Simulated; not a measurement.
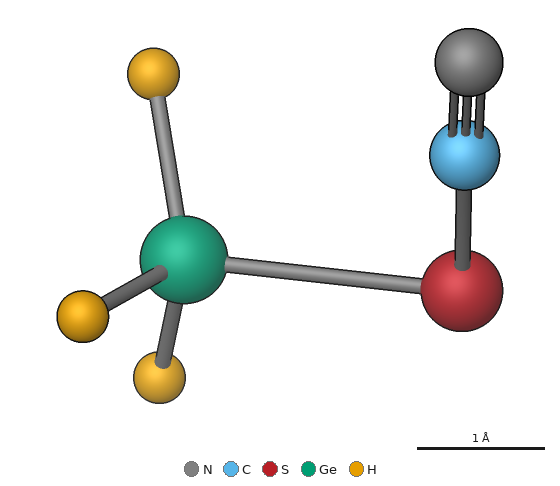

The structure as it stands in the input.

Input file:

```yaml
crystal:
  periodic: [false, false, false]
  atoms:
    - {symbol: N, position_ang: [2.285835, -0.710878, 1.439442]}
    - {symbol: C, position_ang: [1.481547, -0.996849, 0.659884]}
    - {symbol: S, position_ang: [0.325626, -1.438808, -0.476620]}
    - {symbol: Ge, position_ang: [-0.832399, 0.501813, -0.413253]}
    - {symbol: H, position_ang: [0.115218, 1.625530, -0.835511]}
    - {symbol: H, position_ang: [-1.361381, 0.685149, 1.010032]}
    - {symbol: H, position_ang: [-1.953246, 0.265945, -1.429774]}
basis:
  gaussian: {orbitals: "6-31G*"}
hamiltonian: {xc: {name: r2SCAN}}
correlation: {method: rpa}
md: {timestep: 0.5 fs, n_steps: 20, ensemble: nve, temperature: 300, initial_velocities: maxwell_boltzmann, seed: 797}
```

It was started with:

```sh
dft run in.yaml --threads 2 --pin off --events-out ev --progress --plain --max-ram 4352MiB
```

What the program printed:

```
Error: forces are implemented only for Hartree–Fock and Kohn–Sham states of molecules, for MP2, coupled cluster and FCI on these and for active spaces without a correction or with SC-NEVPT2: ask for no forces
```

The program refused the input.

Time and hardware: the calculation behind this (7 atoms in its input) lasted 0.05 s of wall time on 2 threads of AMD EPYC 7B13. The host was shared, and the program was a development build.
